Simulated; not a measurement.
# SiC/NbB2: a contact from a semiconductor to a metal, part 2 of 6

Aim: where the metal's Fermi level sits in the semiconductor's gap in SiC/NbB2, and what the stack passes. The semiconductor is SiC zinc blende(111), undoped, with its far face capped by hydrogen, and the metal is NbB2 AlB2(0001), with SiC wurtzite(0001) between them (whole bilayers). After relaxation the nearest pair at the metal is B–Si at 2.87 Å, at a slant, too long for a bond. The common net has a side of 3.09 Å, which strains the semiconductor by -0.2 %, the layer between by +0.0 % and the metal by -0.6 %, against typed lattice constants near PBE's. The first steps treat the bulk crystals alone.

PBE DFT, plane waves, PAW files; PAW set soft_1 (the session's first sound run).

So far: Set-up; Layer spacing of the electrode, 6 atoms, electrode SiC zinc blende(111).

## (3) Layer spacing of the electrode, 3 atoms, electrode NbB2 AlB2(0001)

System of this step: NbB2. It takes space group P6/mmm (No. 191, hexagonal). Conventional cell: a = 3.090 Å, b = 3.090 Å, c = 3.335 Å, α = 90.00°, β = 90.00°, γ = 120.00°. Nb has 12 B at 2.44 Å nearest. Nearest to B lie 3 B at 1.78 Å and 6 Nb at 2.44 Å. Farther neighbours are not listed.

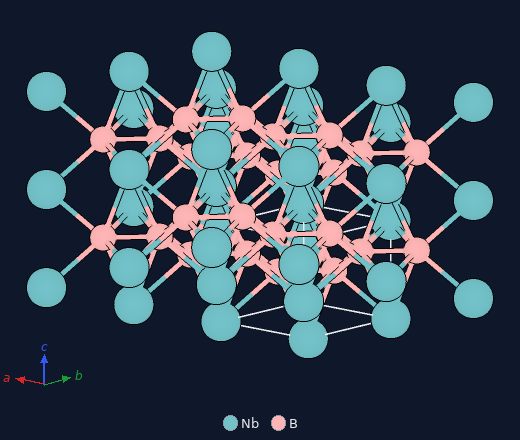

The cell of this step (niobium teal, boron pink). 3×2×2 cells are drawn. Some periodic images of atoms are drawn too.

The electrode is held to the junction's net and relaxed along the normal; its spacing is used for the ideal lead layers.

File input.yaml:

```yaml
crystal:
  lattice:
    - [3.09, 0.0, 0.0]
    - [-1.545, 2.6760184977, 0.0]
    - [0.0, 0.0, 3.3349453376]
  atoms:
    - { symbol: Nb, position: [0.0, 0.0, 0.0] }
    - { symbol: B, position: [0.3333333333, 0.6666666667, 0.5] }
    - { symbol: B, position: [0.6666666667, 0.3333333333, 0.5] }
kpoints:
  mp_grid: { grid: [12, 12, 9] }
scf:
  occupations: { method: fermi_dirac, width: 0.1 }
  max_iter: 150
hamiltonian:
  xc: pbe
  pseudopotentials: { kind: paw, paw: { folder: soft_1 } }
relax:
  f_tol: 0.01
  max_steps: 40
  cell: { fix: [a, b, angles] }
```

Command:

```console
dft run input.yaml --threads 4 --pin off --max-ram 10240MiB --backend cpu --events-out ev --progress --plain --runs-dir out
```

Numbers of over 12 decimals in the logs are rounded to 6 here.

Log:

```text
[...]
Crystal: 3 atoms, lattice volume = 27.576 Å³
Basis set: ecut = 420 eV, 551 PW (Γ), exchange–correlation on 48×48×48 points (8 copies of the dense FFT grid, shifted against one another)
Bands: 14, of which v1, the nominal top of the filled ones, is band 10 counted from 1 (9 counted from 0)
Symmetry: 24 space group operations
[...]
k-points: 95 of 1296
[...]
SCF iter   1: F=—  HF=-4868.975430 eV  |F-HF|=—  |Δ(HF+E_count)|=         —  Δρ=1.31e-1  dr2=9.33e0  ethr=3.10e-3  ⟨swp⟩=5.0  Hψ=6454  notcnv=0
[...]
SCF iter   7: F=-4866.355464 eV  HF=-4866.355464 eV  |F-HF|=5.04e-8  |Δ(HF+E_count)|=   2.20e-7  Δρ=1.20e-5  dr2=5.96e-8  ethr=5.26e-10  ⟨swp⟩=4.8  Hψ=4688  notcnv=0
SCF 1 converged in 7 iterations: F = -4866.355464 eV  dr2 = 5.96e-8
[...]
relax step   1: F+E_penalty+E_count = -4866.35546393 eV  Δ(F+E_penalty+E_count) = +0.000e0 eV  max|allowed force component| = 1.234e-16 eV/Å  Δτ_max = 0.0000 Å  P = +3.095 GPa  Ω = 27.576 Å³  fix = [a, b, alpha, beta, gamma]  reactions: a +3.782, b +3.782 GPa  (7 SCF iters, dr2 threshold 1.00e-7 eV, accepted)
Crystal: 3 atoms, lattice volume = 27.713 Å³
Basis set: ecut = 420 eV, 563 PW (Γ), exchange–correlation on 48×48×48 points (8 copies of the dense FFT grid, shifted against one another)
[...]
SCF iter   6: F=-4866.355886 eV  HF=-4866.355886 eV  |F-HF|=6.37e-12  |Δ(HF+E_count)|=  1.00e-10  Δρ=2.24e-7  dr2=9.01e-12  ethr=3.17e-12  ⟨swp⟩=1.0  Hψ=3581  notcnv=0
SCF 2 converged in 6 iterations: F = -4866.355886 eV  dr2 = 9.01e-12
relax step   2: F+E_penalty+E_count = -4866.35588614 eV  Δ(F+E_penalty+E_count) = -4.222e-4 eV  max|allowed force component| = 1.419e-16 eV/Å  Δτ_max = 0.0000 Å  P = +1.726 GPa  Ω = 27.713 Å³  energy of the carried Pulay correction = -1.059e-4 eV  fix = [a, b, alpha, beta, gamma]  reactions: a +2.825, b +2.825 GPa  (6 SCF iters, dr2 threshold 3.00e-7 eV, accepted)
Crystal: 3 atoms, lattice volume = 27.684 Å³
[...]
SCF iter   6: F=-4866.355953 eV  HF=-4866.355953 eV  |F-HF|=9.09e-13  |Δ(HF+E_count)|=  2.73e-12  Δρ=4.99e-8  dr2=5.20e-13  ethr=1.00e-12  ⟨swp⟩=1.0  Hψ=3040  notcnv=0
SCF 3 converged in 6 iterations: F = -4866.355953 eV  dr2 = 5.20e-13
relax step   3: F+E_penalty+E_count = -4866.35595313 eV  Δ(F+E_penalty+E_count) = -6.699e-5 eV  max|allowed force component| = 1.419e-16 eV/Å  Δτ_max = 0.0000 Å  P = +2.017 GPa  Ω = 27.684 Å³  energy of the carried Pulay correction = -8.311e-5 eV  fix = [a, b, alpha, beta, gamma]  reactions: a +3.029, b +3.029 GPa  (6 SCF iters, dr2 threshold 3.00e-7 eV, accepted)
[...]
SCF iter   8: F=-4866.356053 eV  HF=-4866.356053 eV  |F-HF|=0.00e0  |Δ(HF+E_count)|=  9.09e-13  Δρ=2.78e-10  dr2=3.20e-17  ethr=1.00e-12  ⟨swp⟩=2.0  Hψ=3517  notcnv=0
SCF 4 converged in 8 iterations: F = -4866.356053 eV  dr2 = 3.20e-17
relax step   4: F+E_penalty+E_count = -4866.35605287 eV  Δ(F+E_penalty+E_count) = -9.974e-5 eV  max|allowed force component| = 1.727e-16 eV/Å  Δτ_max = 0.0000 Å  P = +2.022 GPa  Ω = 27.684 Å³  fix = [a, b, alpha, beta, gamma]  reactions: a +3.032, b +3.032 GPa  stress off target by 1.87e-3 GPa on what of the cell is left free  SCF on the basis re-selected at this cell (its energy is not comparable with the rows above)  (8 SCF iters)
basis re-selected at this cell: Δ(F+E_penalty+E_count) = -9.974e-5 eV, ΔP = +0.005 GPa vs the last step (what re-selecting the basis moved, of the pressure what is left beyond the Pulay correction that the steps carried, after the strain that the cell walked since its last selection, with what the two solves' SCF thresholds leave and, on support functions, any second-order correction that the steps lacked; it is no m [...]
SCF converged after 8 iterations
Free energy (F): -4866.356053 eV
[...]
Internal energy: -4866.322765 eV  (E = F + TS)
E sigma→0 (E₀):  -4866.339409 eV
Entropy (-TS):   -0.033288 eV (-11.096 meV/atom)
Fermi energy:    18.439438 eV
[...]
--- Stress (GPa, compression-positive) ---
        3.032196      -0.000000       0.000000
       -0.000000       3.032196       0.000000
        0.000000       0.000000       0.001868
  P = ⅓ Tr σ = 2.0221 GPa (20.221 kbar)
--- Relaxed structure (3 steps of the walk, 3 accepted, 1 SCFs on fresh bases) ---
[...]
cell:  # Å, volume = 27.6838 Å³
    - [3.090000, 0, 0.0]
    - [-1.545000, 2.676018, 0.0]
    - [0.0, 0.0, 3.347948]
  atoms:
    - { symbol: Nb, position: [0, 0, 0.0] }
    - { symbol: B, position: [0.333333, 0.666667, 0.500000] }
    - { symbol: B, position: [0.666667, 0.333333, 0.500000] }
```

Elapsed: 4.9 s, on 4 threads of Arm Neoverse N1, shared host; peak memory 0.34 GiB; 16 s of CPU time.

Step by step:

```
step  energy less that of the first step (eV)  largest force component (eV/Å)  pressure (GPa)  volume (Å³)
   1                                   0.0000                          0.0000            3.10        27.58
   2                                  -0.0004                          0.0000            1.73        27.71
   3                                  -0.0005                          0.0000            2.02        27.68
  4*                                  -0.0006                          0.0000            2.02        27.68
```

Relaxation steps marked * repeat the geometry before them on a plane-wave basis chosen anew for their cell, so energy and pressure can jump there.

Forces are held to the 24 operations that the run works with; a distortion that breaks them can't arise in this run.

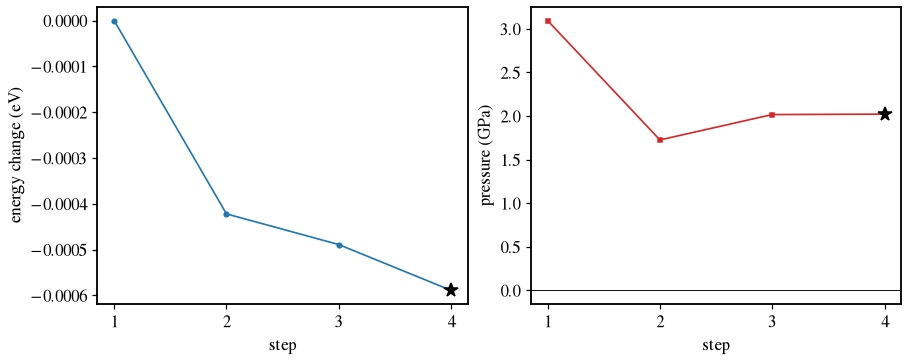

Energy and pressure along the relaxation. Stars mark steps on a basis chosen anew.

```
conventional cell, symmetrised  before  after  change
                         a (Å)   3.090  3.090  +0.0 %
                         b (Å)   3.090  3.090  +0.0 %
                         c (Å)   3.335  3.348  +0.4 %
              volume (Å³/atom)    9.19   9.23  +0.4 %
```

Final coordinates:

```xyz
3
Lattice="3.0900 0.0000 0.0000 -1.5450 2.6760 0.0000 0.0000 0.0000 3.3479" Properties=species:S:1:pos:R:3 pbc="T T T"
Nb    0.0000    0.0000    0.0000
B     0.0000    1.7840    1.6740
B     1.5450    0.8920    1.6740
```

This step gave:

- free energy: -4866.3561 eV
- Fermi energy: 18.44 eV
- pressure: 2.022 GPa

(Continued in part 3 of 6.)

[Logs are printed without paths, hosts, clocks, repeated set-up lines and the standing remarks that a program may print on its own settings, such as how far it seeks lower states.]

[Hosts, paths, dates, database ids (printed as entryN), source tags and the programs' standing remarks are cut or masked in the printed files.]
